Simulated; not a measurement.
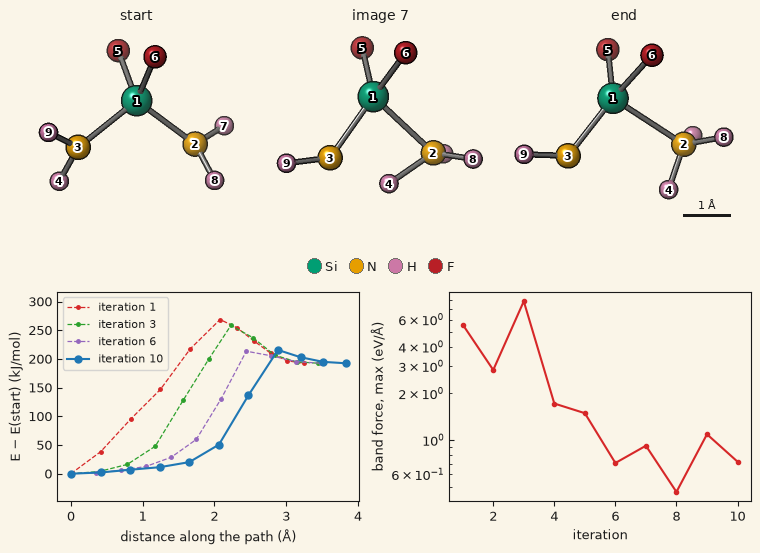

A search for the minimum-energy path of SiN₂H₄F₂ by the nudged elastic band. Images are numbered from 0 (start) to 10 (end). The plot follows the band through its iterations. Style: ball-and-stick. Shown at a tilt.

Theory: RKS PBE0-D4/def2-SVP. Settings: 9 movable images; climbing image; force threshold 0.03 eV/Å; iteration limit 10; starting path through a guess of the saddle point.

Judge this run.

The result isn't final. The band hadn't converged when the run stopped after 10 iterations. The largest component of the band force went from 5.6 to 0.73 eV/Å. The barrier read from it is provisional, though the highest image hardly moved in the last two iterations. The iteration limit was low. The first iteration put the highest image at 268.7 kJ/mol. Forward barrier 215.6 kJ/mol, backward barrier 23.2 kJ/mol, with image 7 at the top; the reaction energy is +192.5 kJ/mol.

The PBE0-D4/def2-SVP path search behind this (9 atoms in its input) lasted 2.6 min of wall time on 2 threads of Intel Xeon Platinum 8375C (Ice Lake), with a peak memory of 0.21 GiB. The host was shared with other jobs. The program was a development build.
